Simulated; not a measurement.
# From PBEsol to G0W0: SnGe (honeycomb monolayer)

Aim: the quasiparticle gap of SnGe (honeycomb monolayer), starting from PBEsol.

Calculated with an electronic-structure code; PBEsol, then G0W0 on it, plane waves, PAW.

## (1) Starting point

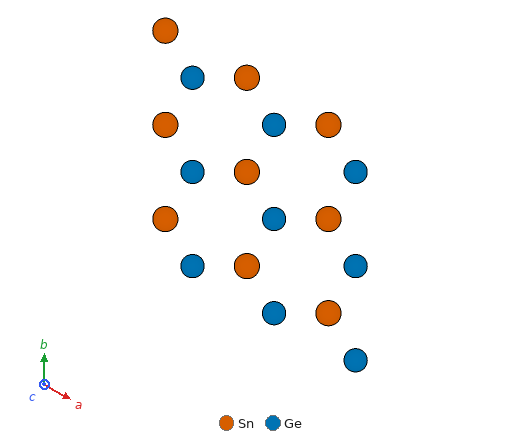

Start, viewed from above; tin orange, germanium blue. 3×3×1 cells are drawn.

The cell holds 2 atoms: 1 Sn and 1 Ge. Its edges and angles: a = 4.302 Å, b = 4.302 Å, c = 24.700 Å, α = 90.0°, β = 90.0°, γ = 120.0°. Vacuum lies along c.

The structure was relaxed with PBEsol. The runs that relaxed it are not among those shown. The Coulomb interaction is cut off across the vacuum.

The logs state that the PAW files were generated under PBE.

## (2) The PBEsol band structure

Levels along a band path and on the mesh show where this functional puts the band edges.

This step: DFT, PBEsol, plane waves, PAW; PAW set soft_1.

input.yaml

```yaml
crystal:
  lattice:
    - [4.3015682182, 0.0, 0.0]
    - [-2.1507841091, 3.725267353, 0.0]
    - [0.0, 0.0, 24.7]
  atoms:
    - { symbol: Sn, position: [0.3333333333, 0.6666666667, 0.484847451] }
    - { symbol: Ge, position: [0.6666666667, 0.3333333333, 0.515152549] }
  periodic: [true, true, false]
kpoints:
  mp_grid: { grid: [6, 6, 1] }
  band_path:
    path:
      - [0, 0, 0]
      - [0.5, 0, 0]
      - [0.3333333333333, 0.3333333333333, 0]
      - [0, 0, 0]
    npoints: 10
hamiltonian:
  xc: pbesol
  pseudopotentials: { kind: paw, paw: { folder: soft_1 }, xc_functional: pbe }
scf:
  occupations: { method: fermi_dirac, width: 0.02 }
  n_extra_bands: 4
output:
  eigenvalues: true
  write_density: true
  write_potential: true
  elf: true
  volumetric_format: npy
```

Run with:

```console
> dft run input.yaml --threads 8 --pin off --max-ram 17510MiB --backend cpu --events-out ev --progress --plain --runs-dir out
```

Numbers of over 12 decimals in the logs are rounded to 6 here.

Log:

```text
scf.n_extra_bands = 4 over 14 filled bands (N_el = 28.0): the run solves 18 bands
Engine: dft, aarch64-unknown-linux-gnu
Pseudopotentials: kind: paw
Pseudopotential: Sn, paw, valence charge 14, recommended cutoff 420 eV (normal), soft_1/Sn.paw
Pseudopotential: Ge, paw, valence charge 14, recommended cutoff 420 eV (normal), soft_1/Ge.paw
Functional definition: PBEsol
  exchange = pbesol_x
  correlation = pbesol_c
Crystal: 2 atoms, lattice volume = 395.805 Å³
Basis set: ecut = 420 eV, 7673 PW (Γ)
Bands: 18, of which v1, the nominal top of the filled ones, is band 14 counted from 1 (13 counted from 0)
Symmetry: 6 space group operations
Space group: P3m1 (ITA 156), of the structure as read, at distance tolerance 7.3e-5 Å
k-points: 7 of 36 (time reversal used)
Non-local potential: Sn, projectors of the file, l = 0: 2, l = 1: 2, l = 2: 2, l = 3: 1
Non-local potential: Ge, projectors of the file, l = 0: 2, l = 1: 2, l = 2: 3, l = 3: 1
PAW form: soft (Blöchl's): semilocal exchange-correlation on the pseudo side does not see the compensation charge
PAW frozen core: Sn, regenerated for the run's functional, and the local potential with it (the file was generated under x = pbe(κ = 0.804, μ = 0.219515), c = pbe(β = 0.066725))
PAW frozen core: Ge, regenerated for the run's functional, and the local potential with it (the file was generated under x = pbe(κ = 0.804, μ = 0.219515), c = pbe(β = 0.066725))
PAW one-centre angular grid: Sn, 590 points (default); XC on 64 Gauss nodes
PAW one-centre angular grid: Ge, 590 points (default); XC on 64 Gauss nodes
Initial density: superposition of atomic densities (neutral atoms: chi_scale 0, normalization atom)
Initial wavefunctions: pseudopotential atomic-orbital guess
Functional: x = pbesol(κ = 0.804, μ = 0.123457), c = pbesol(β = 0.046)
iter 1 solved again at ethr=2.79e-3 eV; its pass at ethr=3.10e-3 eV (dr2=7.80e-1 eV) is discarded
SCF iter   1: F=—  HF=-10202.365885 eV  |F-HF|=—  |Δ(HF+E_count)|=         —  Δρ=1.06e-2  dr2=7.92e-1  ethr=2.79e-3  ⟨swp⟩=1.0  Hψ=1117  notcnv=0
preconditioner: auto → Resta (q_TF=auto, 1.755 Å⁻¹)  ε∞=1.4  [insulator: Δε(μ)=0.354 eV  Ē_g=8.114 eV  σ=0.020 eV  W_gap=1.00  n_scr=30 (ndim 8)  ℏωp=5.3 eV  f_vac=0.777  D(μ)=0.00/eV (n_scr^D=0)  ε∞_Penn≈1.4  vacuum switching on, ρ_ref=4.8e-3 e/Å³]
SCF iter   2: F=—  HF=-10202.211219 eV  |F-HF|=—  |Δ(HF+E_count)|=   1.55e-1  Δρ=5.62e-3  dr2=3.74e-1  ethr=2.79e-3  ⟨swp⟩=4.1  Hψ=282  notcnv=0
preconditioner: auto → LDOS  [metal: Δε(μ)=0.022 eV  Ē_g=7.881 eV  σ=0.020 eV  W_gap=0.27  n_scr=30 (ndim 8)  ℏωp=5.3 eV  f_vac=0.783  D(μ)=2.58/eV (n_scr^D=8)  β→1.0]
SCF iter   3: F=—  HF=-10202.149654 eV  |F-HF|=—  |Δ(HF+E_count)|=   6.16e-2  Δρ=1.87e-3  dr2=3.51e-2  ethr=1.34e-3  ⟨swp⟩=3.0  Hψ=211  notcnv=0
SCF iter   4: F=—  HF=-10202.149204 eV  |F-HF|=—  |Δ(HF+E_count)|=   4.50e-4  Δρ=4.75e-4  dr2=7.97e-4  ethr=1.25e-4  ⟨swp⟩=5.0  Hψ=309  notcnv=0
SCF iter   5: F=—  HF=-10202.149298 eV  |F-HF|=—  |Δ(HF+E_count)|=   9.43e-5  Δρ=2.36e-4  dr2=2.02e-4  ethr=2.85e-6  ⟨swp⟩=3.1  Hψ=310  notcnv=0
SCF iter   6: F=—  HF=-10202.149163 eV  |F-HF|=—  |Δ(HF+E_count)|=   1.35e-4  Δρ=9.17e-5  dr2=3.91e-5  ethr=7.21e-7  ⟨swp⟩=2.6  Hψ=259  notcnv=0
SCF iter   7: F=—  HF=-10202.149104 eV  |F-HF|=—  |Δ(HF+E_count)|=   5.95e-5  Δρ=1.89e-5  dr2=2.28e-6  ethr=1.40e-7  ⟨swp⟩=2.6  Hψ=247  notcnv=0
SCF iter   8: F=—  HF=-10202.149104 eV  |F-HF|=—  |Δ(HF+E_count)|=   1.16e-7  Δρ=4.86e-6  dr2=1.75e-7  ethr=8.15e-9  ⟨swp⟩=2.7  Hψ=248  notcnv=0
SCF iter   9: F=-10202.149104 eV  HF=-10202.149104 eV  |F-HF|=1.21e-9  |Δ(HF+E_count)|=   4.45e-8  Δρ=9.46e-7  dr2=4.81e-9  ethr=3.57e-10  ⟨swp⟩=7.4  Hψ=515  notcnv=0
SCF 1 converged in 9 iterations: F = -10202.149104 eV  dr2 = 4.81e-9
  greatest PAW one-centre occupation: 0.998 electrons in one spin orbital (limit 2), on the Ge atom at site 1 (counted from 0), in its partial waves of l = 2
NSCF: frozen V_eff on 31 k-points
WARN: The output density's exchange-correlation potential varies sharply where the density is thin. Do not read a vacuum level from v_tot or v_xc, or from such a field of the output density. On a cell that repeats whose density bears no net charge and no dipole along the vacuum's axis use v_es (v_loc + v_h of the components); under efield.dipole_correction with no amplitude use v_es + v_field, which holds any externa [...]
SCF converged after 9 iterations
Free energy (F): -10202.149104 eV
Harris-Foulkes:  -10202.149104 eV  (|F-HF|=1.21e-9)
Internal energy: -10202.148919 eV  (E = F + TS)
E sigma→0 (E₀):  -10202.149011 eV
Entropy (-TS):   -0.000185 eV (-0.093 meV/atom)
Fermi energy:    -4.402130 eV
--- Per-component energies (eV) ---
  E_band       = -614.131461
  E_kinetic    = 259.474601
  E_local      = -27592.190780  (includes V_loc(G=0)·N_el)
  E_nonlocal   = 364.310827
  E_hartree    = 13554.445163
  E_xc         = -194.388648
  E_vxc        = -143.527960  (∫ρ·V_xc dr)
  E_paw        = -6265.946302  (= ΣΔE_a)
  E_vpaw       = -611.086609  (= ΣTr[D̂ρ^β])
  E_aug_tail   = 0.000309  (compensation charges beyond the density's cutoff)
  E_ewald      = 9670.943134
  E_core_change = 1.202777  (= ΣΔE_core)
  E_smearing   = -0.000185  (= −TS)
  E_closure    = 0.000000  (closes the sum)
  Σ components = -10202.149104   (vs F -10202.149104, Δ=0.00e0)
--- Band table (eV; the first three rows and the last of 7) ---
  k-point 0: bands = [... 10 lower, -14.8112, -7.7138, -4.7078, -4.7078, -4.0230, -2.1571, -0.7435, -0.7435]
  k-point 1: bands = [... 10 lower, -14.5394, -8.1461, -6.2083, -5.1978, -2.6422, -2.1067, -0.6544, 0.0925]
  k-point 2: bands = [... 10 lower, -13.7690, -9.9229, -6.0210, -5.8827, -3.1609, -2.4539, 0.0001, 0.9666]
  k-point 6: bands = [... 10 lower, -12.4489, -11.5683, -7.7224, -4.5012, -4.3030, -0.3598, 1.1202, 1.1802]
```

Wall time 2.4 s (8 threads of Arm Neoverse V2, shared host); peak memory 0.64 GiB; 15 s of CPU time.

This step gave:

| Item | Value |
| --- | --- |
| filled bands | 14 |
| gap | 0.1982 eV |
| valence top at | K |
| conduction bottom at | K |
| least direct gap | 0.1982 eV |
| cell height | 24.7 Å |
| thickness between outer atoms | 0.7485 Å |
| ionisation potential (top face) | 4.649 eV |
| electron affinity (top face) | 4.451 eV |

Over mesh and path the gap is 0.198 eV, direct, at k = (0.333, 0.333, 0.000). The program's warnings for this run: xc potential rough in thin density.

Electronic bands along the path, in eV, zero at the top of the highest nominally filled band:

```
point  band 11  band 12  band 13  band 14  band 15  band 16  band 17  band 18
    Γ   -10.31    -3.21    -0.21    -0.21     0.48     2.34     3.76     3.76
    M    -8.53    -6.63    -1.65    -0.99     0.75     1.67     5.13     6.05
    K    -7.95    -7.07    -3.22     0.00     0.20     4.14     5.62     5.68
    Γ   -10.31    -3.21    -0.21    -0.21     0.48     2.34     3.76     3.76
```

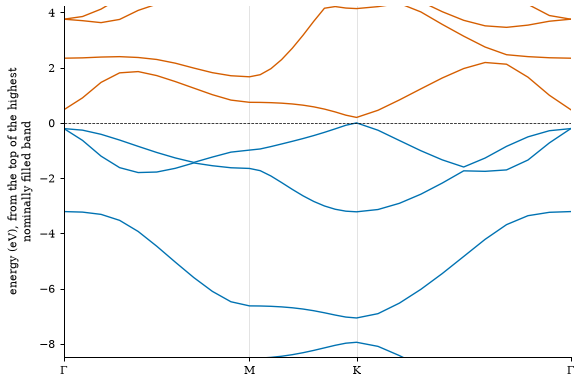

Electronic bands along the path; lines of filled and empty bands in two colours.

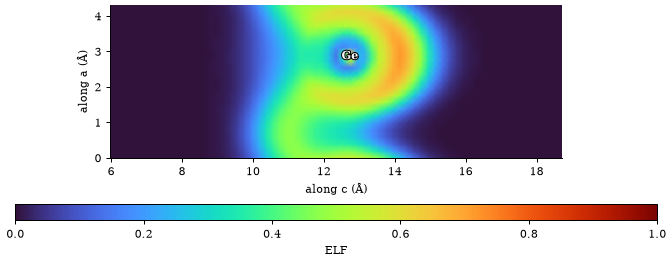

ELF in the ca plane at fractional y = 0.333, with atoms of Ge within 0.2 Å of it. It is the smooth field of the valence electrons, not physical close to the nuclei. The far vacuum is left out of the map.

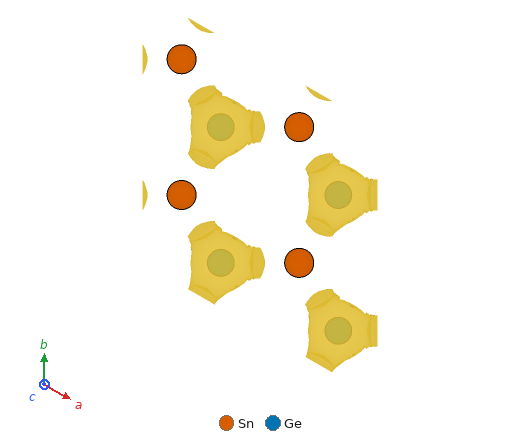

Surface of ELF = 0.64. 2×2×1 cells are drawn.

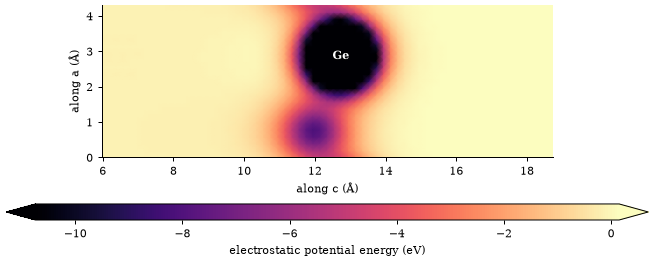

Electrostatic potential energy in the ca plane at fractional y = 0.333, with atoms of Ge within 0.2 Å of it. With pseudopotentials it is smooth inside the atoms' cores, unlike the true potential. The far vacuum is left out of the map.

## (3) The quasiparticle correction

G0W0 replaces the xc potential by a self-energy built once from the orbitals of the start. Levels are corrected in the window of bands that the input names, at points of the mesh.

This step: G0W0 on PBEsol, plane waves, PAW; PAW set soft_1.

input.yaml, the sections that differ from step 2:

```yaml
kpoints:
  mp_grid: { grid: [6, 6, 1] }
scf:
  occupations: { method: fixed }
  convergence: { dr2_threshold: 1.0e-10 }
gw:
  n_empty_bands: 767
  ecut_chi: 90.0
  qp_bands: [v2, c2]
  qp_kpoints: band_edges
  screening: { model: contour_deformation }
# crystal, hamiltonian: as in step 2
# output: removed
```

Log:

```text
[...]
Crystal: 2 atoms, lattice volume = 395.805 Å³
Basis set: ecut = 420 eV, 7673 PW (Γ)
Bands: 18, of which v1, the nominal top of the filled ones, is band 14 counted from 1 (13 counted from 0)
Symmetry: 6 space group operations
[...]
k-points: 7 of 36 (time reversal used)
[...]
SCF iter  10: F=-10202.149072 eV  HF=-10202.149072 eV  |F-HF|=1.09e-11  |Δ(HF+E_count)|=  3.91e-10  Δρ=1.33e-7  dr2=7.79e-11  ethr=1.00e-12  ⟨swp⟩=14.9  Hψ=808  notcnv=0
SCF 1 converged in 10 iterations: F = -10202.149072 eV  dr2 = 7.79e-11
[...]
NSCF: frozen V_eff on 7 k-points
G₀W₀ screening: q 1/7
[... further progress lines ...]
SCF converged after 10 iterations
Free energy (F): -10202.149072 eV
[...]
Internal energy: -10202.149072 eV  (E = F + TS)
E sigma→0 (E₀):  -10202.149072 eV
Fermi energy:    -4.500768 eV
[...]
--- Band table (eV; the first three rows and the last of 7) ---
  k-point 0: bands = [... 10 lower, -14.8111, -7.7137, -4.7076, -4.7076, -4.0229, -2.1570, -0.7434, -0.7434]
  k-point 1: bands = [... 10 lower, -14.5392, -8.1460, -6.2082, -5.1977, -2.6420, -2.1066, -0.6543, 0.0922]
  k-point 2: bands = [... 10 lower, -13.7688, -9.9228, -6.0208, -5.8825, -3.1608, -2.4537, 0.0000, 0.9665]
  k-point 6: bands = [... 10 lower, -12.4485, -11.5684, -7.7222, -4.5008, -4.3032, -0.3598, 1.1204, 1.1802]
--- G₀W₀: contour deformation, 8 samples at zero and on the imaginary axis and 2 off it, 36 q-points, 767 empty bands' worth ---
  eigenvalues of the whole cell's RPA ε∞ on this k-mesh (on a slab, of 1 + 4πα/V) = 1.1315, 144.6163, 144.6163; static W/v taken at q = 0 is 0.146685
  bands read: the sum over 781 bands ends inside a degenerate multiplet in 1 slot, whose members it reads at an even weight; the widest, k=0: bands 781 to 782 (counted from 1) at 1/2 each
  gw.qp_kpoints: band_edges: 6 of 7 stored k-points solved, in 1 pass; an edge of the gap read off the rows below is read off those points alone
    valence top: of the k-points left out ik 4 came nearest to being solved in a further pass, in band 14 (counted from 1, as in the quasiparticle table): it holds the edge there only if its correction is more favourable than any solved in that band by at least 1.597 eV; those differ by 0.050 eV
    conduction bottom: of the k-points left out ik 4 came nearest to being solved in a further pass, in band 15 (counted from 1, as in the quasiparticle table): it holds the edge there only if its correction is more favourable than any solved in that band by at least 1.771 eV; those differ by 0.229 eV
  `?` marks the rows in doubt; gw_qp.tsv's column doubts and the gw_qp event give each row's grounds
    ik  band        ε_KS         Σx   Σc(E_QP)       V_xc       Z   E_QP_lin       E_QP  E_QP is
     0    13     -4.7076   -14.8337     0.9173   -13.7427  0.5825    -4.8934    -4.8814  root ?
     0    14     -4.7076   -14.8337     0.9173   -13.7427  0.5825    -4.8934    -4.8814  root ?
     0    15     -4.0229    -9.8812    -3.4103   -13.4357  0.5932    -3.8716    -3.8787  root ?
     0    16     -2.1570    -4.1987    -3.3773    -7.4090  0.5475    -2.3145    -2.3240  root ?
     1    13     -6.2082   -12.7006     1.5288   -11.0147  0.5467    -6.3754    -6.3653  root ?
     1    14     -5.1977   -14.6008     1.1080   -13.3189  0.5710    -5.3842    -5.3716  root ?
     1    15     -2.6420    -8.8210    -3.7319   -12.6306  0.5851    -2.5628    -2.5643  root ?
     1    16     -2.1066    -5.3620    -3.6948    -8.9210  0.5444    -2.2375    -2.2424  root ?
     2    13     -6.0208   -11.9678     1.4015   -10.4465  0.5003    -6.1462    -6.1407  root ?
     2    14     -5.8825   -14.5259     1.4729   -12.8817  0.5500    -6.0660    -6.0539  root ?
     2    15     -3.1608    -7.8043    -3.5297   -11.3311  0.5567    -3.1637    -3.1637  root ?
     2    16     -2.4537    -6.8879    -3.9001   -10.7532  0.5829    -2.4880    -2.4885  root ?
     3    13     -6.1510   -14.5233     1.6197   -12.7340  0.5439    -6.3329    -6.3206  root ?
     3    14     -5.4863   -11.9320     0.7952   -11.0129  0.5467    -5.6157    -5.6102  root ?
     3    15     -3.7551    -7.4635    -3.0286   -10.4180  0.5609    -3.8273    -3.8292  root ?
     3    16     -2.8309    -7.3736    -3.7210   -11.1284  0.5812    -2.7971    -2.7972  root ?
     5    13     -7.0400   -14.0129     1.9856   -11.8876  0.5411    -7.1857    -7.1797  root ?
     5    14     -5.3255   -11.5068     0.6961   -10.6730  0.5425    -5.4704    -5.4632  root ?
     5    15     -3.5536    -7.8652    -3.1069   -10.9030  0.5482    -3.6206    -3.6226  root ?
     5    16     -1.2971    -7.6817    -4.2424   -11.9676  0.5799    -1.2533    -1.2536  root ?
     6    13     -7.7222   -13.8866     2.4474   -11.3481  0.4784    -7.8159    -7.8134  root ?
     6    14     -4.5008   -11.0925    -0.0472   -11.0152  0.5612    -4.6305    -4.6253  root ?
     6    15     -4.3032    -8.3448    -2.4864   -10.7467  0.5675    -4.3855    -4.3877  root ?
     6    16     -0.3598    -3.9166    -3.7486    -7.5417  0.5970    -0.4781    -0.4833  root ?
```

Wall time 6.4 min (8 threads); peak memory 14 GiB; 50 min of CPU time.

Numbers from this step:

- bands summed: 781
- plane waves in the screening matrix: 777
- q-points in the mesh: 36
- G0W0 gap over the corrected points: 0.2376 eV
- k of the valence top: 0.3333, 0.3333, 0
- k of the conduction bottom: 0.3333, 0.3333, 0
- starting gap on the mesh: 0.1975 eV
- Z at the valence top: 0.5612
- Z at the conduction bottom: 0.5675
- least direct G0W0 gap over the corrected points: 0.2376 eV

Over 6 of 7 irreducible mesh points the G0W0 gap is 0.238 eV, direct, at k = (0.333, 0.333, 0.000). The PBEsol gap of this run on the mesh is 0.198 eV. The two states that bound the G0W0 gap lie that far apart at the start, so the correction of the gap is 0.238 − 0.198 = +0.040 eV. The start of this run differs from the step before in occupations. The program marks 24 of the 24 corrected levels as in doubt (Z under floor), among them the valence top and conduction bottom.

Labels follow the order of the start: v1 is the top filled band, c1 the lowest empty one; levels that stay degenerate share a row, the window can cut a multiplet, doubted levels are not marked in this list, bands outside the window were not corrected, and the list may be a part of the corrected levels. Levels before and after the correction, in eV, zero at the valence-band top of each column:

```
           conduction bottom  valence top
Kohn-Sham               0.20         0.00
     G0W0               0.24         0.00
```

```
                        level  occupation  energy (eV)
Kohn-Sham  (0.333 0.333 0) v2           2       -3.221
Kohn-Sham  (0.333 0.333 0) v1           2        0.000
Kohn-Sham  (0.333 0.333 0) c1           0        0.198
Kohn-Sham  (0.333 0.333 0) c2           0        4.141
     G0W0  (0.333 0.333 0) v2           2       -3.188
     G0W0  (0.333 0.333 0) v1           2        0.000
     G0W0  (0.333 0.333 0) c1           0        0.238
     G0W0  (0.333 0.333 0) c2           0        4.142
```

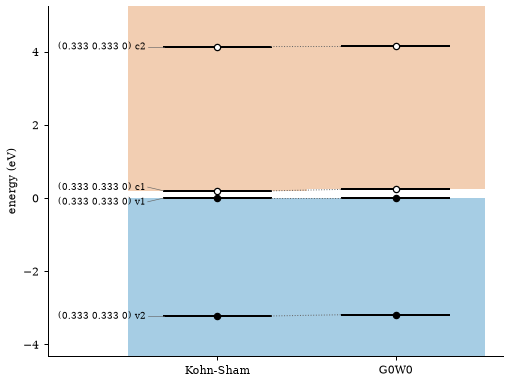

Levels before and after the correction. Shaded: valence and conduction bands. Filled marks are occupied levels, open marks empty ones.

The parts of the quasiparticle energy for the two states that bound the G0W0 gap, in eV on the run's own scale (QP = start + Σx + Σc − Vxc, with Σc at the quasiparticle energy):

```
             edge                      k  band   start       Σx      Σc      Vxc      Z      QP
      valence top  (0.333, 0.333, 0.000)    14  −4.501  −11.092  −0.047  −11.015  0.561  −4.625
conduction bottom  (0.333, 0.333, 0.000)    15  −4.303   −8.345  −2.486  −10.747  0.568  −4.388
```

(Continued in part 2 of 2.)

[Paths, hosts, dates, memory and timing lines, banners, echoed tables and standing remarks are left out of the program output.]

[Logs are printed without paths, hosts, clocks, repeated set-up lines and the standing remarks that a program may print on its own settings, such as how far it seeks lower states.]

[Runs of the session that timed out or met a known fault of the program may be left out.]

[Cells called generated may have been cut or substituted from an entry of the Crystallography Open Database or the Materials Project.]

[Hosts, paths, dates, database ids (printed as entryN), source tags and the programs' standing remarks are cut or masked in the printed files.]
